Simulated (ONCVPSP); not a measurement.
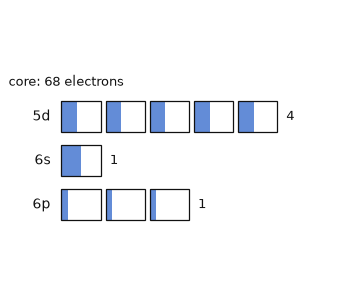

Fig. 1: The valence shells of the reference configuration: a box for each of the 2l + 1 orbitals, shaded by the share of the shell that is filled, with the electron count at the right.

**Run report: W, pseudopotential generation (part 1 of 2)**

- system: tungsten (W, Z = 74), core [Xe] 4f14, reference valence 5d4 6s1 6p1, valence charge 6.
- method: ONCV potential, PBE, fully relativistic, made with ONCVPSP 4.0.1

**Input file**
```
# ATOM AND REFERENCE CONFIGURATION
# atsym  z   nc   nv     iexc    psfile
  W 74.00   12    3        4      upf
#
#   n    l    f
    1    0    2.00
    2    0    2.00
    2    1    6.00
    3    0    2.00
    3    1    6.00
    3    2   10.00
    4    0    2.00
    4    1    6.00
    4    2   10.00
    4    3   14.00
    5    0    2.00
    5    1    6.00
    5    2    4.00
    6    0    1.00
    6    1    1.00
#
# PSEUDOPOTENTIAL AND OPTIMIZATION
# lmax
    2
#
#   l,   rc,      ep,       ncon, nbas, qcut
    0    2.25    0.00    4    8    2.60
    1    2.80    0.00    4    8    3.00
    2    1.95    0.00    4    9    4.60
#
# LOCAL POTENTIAL
# lloc, lpopt,  rc(5),   dvloc0
    4    5    1.35    0.00
#
# VANDERBILT-KLEINMAN-BYLANDER PROJECTORs
# l, nproj, debl
    0    3    3.50
    1    1    3.90
    2    2    3.50
#
# MODEL CORE CHARGE
# icmod, fcfact, rcfact
    0    0.00    0.00
#
# LOG DERIVATIVE ANALYSIS
# epsh1, epsh2, depsh
   -2.00    5.00    0.02
#
# OUTPUT GRID
# rlmax, drl
    6.00    0.01
#
# TEST CONFIGURATIONS
# ncnf
    4
# nvcnf
#   n    l    f
    3
    5    2    4.00
    6    0    2.00
    6    1    0.00
#
    3
    5    2    4.00
    6    0    1.00
    6    1    0.00
#
    3
    5    2    4.00
    6    0    0.00
    6    1    0.00
#
    3
    5    2    2.00
    6    0    0.00
    6    1    0.00
#
```

Hardware: 1 CPU thread, shared host.

Launched with:
```bash
oncvpspr.x < W.dat > W.out
```

**Output (extracts)**
```
ONCVPSP  (Optimized Norm-Conservinng Vanderbilt PSeudopotential)
relativistic version 4.0.1

#   n    l    f        energy (Ha)
    1    0    2.00    -2.5504595D+03
    2    0    2.00    -4.3994018D+02
    2    1    6.00    -3.7094000D+02    -4.2065780D+02
    3    0    2.00    -1.0135829D+02
    3    1    6.00    -8.2030654D+01    -9.2781632D+01
    3    2   10.00    -6.5273955D+01    -6.7611547D+01
    4    0    2.00    -2.0955351D+01
    4    1    6.00    -1.4908639D+01    -1.7399912D+01
    4    2   10.00    -8.6161464D+00    -9.0751031D+00
    4    3   14.00    -1.2383928D+00    -1.3206146D+00
    5    0    2.00    -2.9572627D+00
    5    1    6.00    -1.5449928D+00    -1.9058477D+00
    5    2    4.00    -2.0526187D-01    -2.3302541D-01
    6    0    1.00    -2.4793810D-01
    6    1    1.00    -7.2211383D-02    -9.2518794D-02

Reference configufation results
  iterations    32
  all-electron total energy (Ha)   -1.61657099D+04

Begin loop to  construct optimized pseudo wave functions
and semi-local pseudopoentials for all angular momenta

   Wellstate for l =  0  n =  8 kap= -1
     eigenvalue =   3.2521
     asymptotic potential =   3.7521
     half-point radius =  3.5769

   Wellstate for l =  0  n = 10 kap= -1
     eigenvalue =   6.7521
     asymptotic potential =   7.2521
     half-point radius =  3.9876

Calculating optimized projector #   1

 for l=   0

    Fraction of norm inside rc  0.213476
    Optimizing pswf for qcut=   2.60 a_B^-1,  ecut=   3.38 Ha
    Residual kinetic energy error=  8.65D-04 Ha

    Energy error per electron        Cutoff
         Ha          eV             Ha
         0.01000     0.27211        2.13
         0.00100     0.02721        3.47
         0.00010     0.00272       20.05
         0.00001     0.00027       35.28

Calculating optimized projector #   2

 for l=   0

    Fraction of norm inside rc  0.138252
    Optimizing pswf for qcut=   2.60 a_B^-1,  ecut=   3.38 Ha
    Residual kinetic energy error=  3.51D-01 Ha

    Energy error per electron        Cutoff
         Ha          eV             Ha
         0.01000     0.27211       11.77
         0.00100     0.02721       30.56
         0.00010     0.00272       47.58
         0.00001     0.00027       64.26

Calculating optimized projector #   3

 for l=   0

    Fraction of norm inside rc  0.102531
    Optimizing pswf for qcut=   2.60 a_B^-1,  ecut=   3.38 Ha
    Residual kinetic energy error=  1.01D+00 Ha

    Energy error per electron        Cutoff
         Ha          eV             Ha
         0.01000     0.27211       53.26
         0.00100     0.02721       62.37
         0.00010     0.00272       78.59
         0.00001     0.00027      113.20

Calculating optimized projector #   1

 for l=   1

    Fraction of norm inside rc  0.124338
    Optimizing pswf for qcut=   2.99 a_B^-1,  ecut=   4.48 Ha
    Residual kinetic energy error=  1.24D-04 Ha

    Energy error per electron        Cutoff
         Ha          eV             Ha
         0.01000     0.27211        0.47
         0.00100     0.02721        2.01
         0.00010     0.00272        6.19
         0.00001     0.00027       24.93

Calculating optimized projector #   1

 for l=   1

    Fraction of norm inside rc  0.189415
    Optimizing pswf for qcut=   2.99 a_B^-1,  ecut=   4.48 Ha
    Residual kinetic energy error=  2.62D-05 Ha

    Energy error per electron        Cutoff
         Ha          eV             Ha
         0.01000     0.27211        0.77
         0.00100     0.02721        2.72
         0.00010     0.00272        3.85
         0.00001     0.00027        6.30

   Wellstate for l =  2  n =  7 kap= -3
     eigenvalue =   3.2947
     asymptotic potential =   3.7947
     half-point radius =  3.1827

Calculating optimized projector #   1

 for l=   2

    Fraction of norm inside rc  0.539683
    Optimizing pswf for qcut=   4.59 a_B^-1,  ecut=  10.53 Ha
    Residual kinetic energy error=  3.97D-03 Ha

    Energy error per electron        Cutoff
         Ha          eV             Ha
         0.01000     0.27211        9.29
         0.00100     0.02721       19.20
         0.00010     0.00272       74.05
         0.00001     0.00027       85.57

Calculating optimized projector #   2

 for l=   2

    Fraction of norm inside rc  0.165828
    Optimizing pswf for qcut=   4.59 a_B^-1,  ecut=  10.53 Ha
    Residual kinetic energy error=  2.70D-02 Ha

    Energy error per electron        Cutoff
         Ha          eV             Ha
         0.01000     0.27211       11.93
         0.00100     0.02721       24.09
         0.00010     0.00272       64.39
         0.00001     0.00027       97.64

   Wellstate for l =  2  n =  7 kap=  2
     eigenvalue =   3.2670

Calculating optimized projector #   1

 for l=   2

    Fraction of norm inside rc  0.577062
    Optimizing pswf for qcut=   4.59 a_B^-1,  ecut=  10.53 Ha
    Residual kinetic energy error=  5.42D-03 Ha

    Energy error per electron        Cutoff
         Ha          eV             Ha
         0.01000     0.27211        9.67
         0.00100     0.02721       27.38
         0.00010     0.00272       76.35
         0.00001     0.00027       88.32

Calculating optimized projector #   2

 for l=   2

    Fraction of norm inside rc  0.172935
    Optimizing pswf for qcut=   4.59 a_B^-1,  ecut=  10.53 Ha
    Residual kinetic energy error=  3.49D-02 Ha

    Energy error per electron        Cutoff
         Ha          eV             Ha
         0.01000     0.27211       12.38
         0.00100     0.02721       26.17
         0.00010     0.00272       82.34
         0.00001     0.00027       99.73

Construct Vanderbilt / Kleinmman-Bylander projectors

B matrix Hermiticity error, ll=  0  kap= -1
   1   2   -2.2461D-04
   1   3   -2.5464D-04
   2   3   -2.6313D-04

  Orthonormal projector coefficients  2.9037E+01  7.4183E+00  1.1379E+00

B matrix Hermiticity error, ll=  2  kap= -3
   1   2   -3.3113D-04

  Orthonormal projector coefficients -9.0893E+00  3.6687E+00

B matrix Hermiticity error, ll=  2  kap=  2
   1   2   -3.4794D-04

  Orthonormal projector coefficients -5.6529E+00  4.0151E+00

 Orthonormal scalar projector coefficients, l =  1
  1.9742E+00  1.1846E-02

 Orthonormal spin-orbit projector coefficients, l =  1
 -3.2346E-01  1.4460E-01

 Orthonormal scalar projector coefficients, l =  2
 -7.6674E+00  3.7669E+00 -8.4764E-03  1.4343E-03

 Orthonormal spin-orbit projector coefficients, l =  2
 -1.6088E+00  8.5105E-02  3.9476E-02 -2.8874E-02

Pseudoatom total energy   -7.114844

Diagnostic tests using Vanderbilt-Kleinman-Bylander pseudopotentials
  relativistic with J = L +/- 1/2 projectors

   l  kap   rcore       rmatch      e in        delta e    norm test   slope test

   0  -1   2.2544743   2.3229251  -0.2479381  -0.0000000   1.0000238   1.0000170
   0  -1   2.2544743   2.3229251   3.2520619   0.0000294   1.0004941   1.0004941
   0  -1   2.2544743   2.3229251   6.7520619   0.0001359   1.0003272   1.0003272

   1  -2   2.8130055   2.8984144  -0.0722114   0.0000001   1.0000024   0.9999993
   1   1   2.8130055   2.8984144  -0.0925188   0.0000010   1.0000041   1.0000044

   2  -3   1.9529618   2.0122580  -0.2052619  -0.0000065   1.0000493   1.0000520
   2   2   1.9529618   2.0122580  -0.2330254   0.0000025   1.0000561   1.0000340
   2  -3   1.9529618   2.0122580   3.2947381   0.0000520   1.0000941   1.0000941
   2   2   1.9529618   2.0122580   3.2714462   0.0000749   1.0001739   1.0001739

Diagnostic tests using Vanderbilt-Kleinman-Bylander pseudopotentials
  relativistic with scalar and spin-orbit non-local projectors

   l  kap   rcore       rmatch      e in        delta e    norm test   slope test

   0  -1   2.2544743   2.3229251  -0.2479381  -0.0000000   1.0000238   1.0000170
   0  -1   2.2544743   2.3229251   3.2520619   0.0000294   1.0004941   1.0004941
   0  -1   2.2544743   2.3229251   6.7520619   0.0001359   1.0003272   1.0003272

   1  -2   2.8130055   2.8984144  -0.0722114   0.0000001   1.0000024   0.9999993
   1   1   2.8130055   2.8984144  -0.0925188   0.0000010   1.0000041   1.0000044

   2  -3   1.9529618   2.0122580  -0.2052619  -0.0000086   1.0000428   1.0000347
   2   2   1.9529618   2.0122580  -0.2330254   0.0000011   1.0000506   1.0000225
   2  -3   1.9529618   2.0122580   3.2947381  -0.0002638   1.0001212   1.0001212
   2   2   1.9529618   2.0122580   3.2714462  -0.0002480   1.0001973   1.0001973

Ghost test for J = L + 1/2

 Testing for bound ghosts
   n   l    E NL Schr. Eq   E Basis Diag.   E Cutoff

   1   0       -0.247938       -0.241844     68.08

       1                       -2.487425     27.80  WARNING - GHOST(-)
   2   1       -0.072211       -0.060154     27.80

   3   2       -0.205268       -0.201734    116.12

 Testing for highly-localized positive-energy ghosts
       l    <radius>/rc     E Basis Diag.   E Cutoff

       0        0.316204        2.927434     68.08  WARNING - GHOST(+)

       0        0.944052        9.431981     68.08  WARNING - GHOST(+)

       0        0.970124       20.328592     68.08  WARNING - GHOST(+)

       0        0.673098       58.839065     68.08  WARNING - GHOST(+)

       2        0.812199        7.480625    116.12  WARNING - GHOST(+)

Ghost test for J = L - 1/2

 Testing for bound ghosts
   n   l    E NL Schr. Eq   E Basis Diag.   E Cutoff

   1   0       -0.247938       -0.241844     68.08

       1                       -2.275989     27.80  WARNING - GHOST(-)
   2   1       -0.092518       -0.085022     27.80

   3   2       -0.233023       -0.230389    116.12

 Testing for highly-localized positive-energy ghosts
       l    <radius>/rc     E Basis Diag.   E Cutoff

       0        0.316204        2.927434     68.08  WARNING - GHOST(+)

       0        0.944052        9.431981     68.08  WARNING - GHOST(+)

       0        0.970124       20.328592     68.08  WARNING - GHOST(+)

       0        0.673098       58.839065     68.08  WARNING - GHOST(+)

Test configuration 0

   n   l kap    f        eae           eps        diff
   1   0  -1  2.0000-2550.45948435
   2   0  -1  2.0000 -439.94018397
   2   1  -2  4.0000 -370.94000462
   2   1   1  2.0000 -420.65779872
   3   0  -1  2.0000 -101.35828759
   3   1  -2  4.0000  -82.03065401
   3   1   1  2.0000  -92.78163187
   3   2  -3  6.0000  -65.27395513
   3   2   2  4.0000  -67.61154740
   4   0  -1  2.0000  -20.95535080
   4   1  -2  4.0000  -14.90863904
   4   1   1  2.0000  -17.39991162
   4   2  -3  6.0000   -8.61614644
   4   2   2  4.0000   -9.07510313
   4   3  -4  8.0000   -1.23839282
   4   3   3  6.0000   -1.32061463
   5   0  -1  2.0000   -2.95726270
   5   1  -2  4.0000   -1.54499283
   5   1   1  2.0000   -1.90584770
   5   2  -3  2.4000   -0.20526187   -0.20526836   -6.50E-06
   5   2   2  1.6000   -0.23302541   -0.23302296    2.46E-06
   6   0  -1  1.0000   -0.24793810   -0.24793811   -1.06E-08
   6   1  -2  0.6667   -0.07221138   -0.07221131    7.06E-08
   6   1   1  0.3333   -0.09251879   -0.09251780    9.92E-07

    Total energies and differences
      AE_ref= -1.61657099E+04  AE_tst= -1.61657099E+04  dif=  0.00E+00
      PS_ref= -7.11484422E+00  PS_tst= -7.11484422E+00  dif= -4.44E-15
      PSP excitation error=  4.44E-15

Test configuration 1

   n   l kap    f        eae           eps        diff
   1   0  -1  2.0000-2550.40058595
   2   0  -1  2.0000 -439.88247701
   2   1  -2  4.0000 -370.88232281
   2   1   1  2.0000 -420.60005614
   3   0  -1  2.0000 -101.30038078
   3   1  -2  4.0000  -81.97274974
   3   1   1  2.0000  -92.72373448
   3   2  -3  6.0000  -65.21612375
   3   2   2  4.0000  -67.55372411
   4   0  -1  2.0000  -20.89733444
   4   1  -2  4.0000  -14.85066119
   4   1   1  2.0000  -17.34191142
   4   2  -3  6.0000   -8.55824513
   4   2   2  4.0000   -9.01718974
   4   3  -4  8.0000   -1.18052063
   4   3   3  6.0000   -1.26274063
   5   0  -1  2.0000   -2.89914848
   5   1  -2  4.0000   -1.48675416
   5   1   1  2.0000   -1.84759881
   5   2  -3  2.4000   -0.15439274   -0.15406837    3.24E-04
   5   2   2  1.6000   -0.18115084   -0.18069972    4.51E-04
   6   0  -1  2.0000   -0.21012278   -0.21042251   -3.00E-04
   6   1  -2  0.0000   -0.04560699   -0.04560699    0.00E+00
   6   1   1  0.0000   -0.06318342   -0.06318342    0.00E+00

    Total energies and differences
      AE_ref= -1.61657099E+04  AE_tst= -1.61658737E+04  dif= -1.64E-01
      PS_ref= -7.11484422E+00  PS_tst= -7.27876820E+00  dif= -1.64E-01
      PSP excitation error=  1.29E-04

Test configuration 2

   n   l kap    f        eae           eps        diff
   1   0  -1  2.0000-2550.67762703
   2   0  -1  2.0000 -440.15724670
   2   1  -2  4.0000 -371.15712075
   2   1   1  2.0000 -420.87500684
   3   0  -1  2.0000 -101.57528561
   3   1  -2  4.0000  -82.24765849
   3   1   1  2.0000  -92.99864163
   3   2  -3  6.0000  -65.49089778
   3   2   2  4.0000  -67.82848913
   4   0  -1  2.0000  -21.17232265
   4   1  -2  4.0000  -15.12559155
   4   1   1  2.0000  -17.61687971
   4   2  -3  6.0000   -8.83304822
   4   2   2  4.0000   -9.29201404
   4   3  -4  8.0000   -1.45525890
   4   3   3  6.0000   -1.53748002
   5   0  -1  2.0000   -3.17411888
   5   1  -2  4.0000   -1.76271931
   5   1   1  2.0000   -2.12315492
   5   2  -3  2.4000   -0.41968470   -0.41878118    9.04E-04
   5   2   2  1.6000   -0.44827350   -0.44732170    9.52E-04
   6   0  -1  1.0000   -0.44765479   -0.44716316    4.92E-04
   6   1  -2  0.0000   -0.24249394   -0.24249394    0.00E+00
   6   1   1  0.0000   -0.27143694   -0.27143694    0.00E+00

    Total energies and differences
      AE_ref= -1.61657099E+04  AE_tst= -1.61655470E+04  dif=  1.63E-01
      PS_ref= -7.11484422E+00  PS_tst= -6.95204732E+00  dif=  1.63E-01
      PSP excitation error=  7.02E-05

Test configuration 3

psatom_r: WARNING lschvkbb convergence error n,l,kap,iter=   2   1  -2

'
ea(ii),et,emin,emax -3.377190E-01 -3.486928E-01 -3.486928E-01 -3.486928E-01
run_config_r: WARNING for fully non-local PS atom,
 WARNING no output for configuration 4

Test configuration 4

psatom_r: WARNING lschvkbb convergence error n,l,kap,iter=   2   1  -2


ea(ii),et,emin,emax -7.221131E-02 -7.943244E-02 -7.943244E-02 -7.943244E-02
run_config_r: WARNING for fully non-local PS atom,
 WARNING no output for configuration 5
```

(Continued in part 2.) Outcome of the run: generated, with a ghost state.

Time and hardware: the ONCVPSP run behind this took 5.3 s of wall time on one thread (processor not recorded).
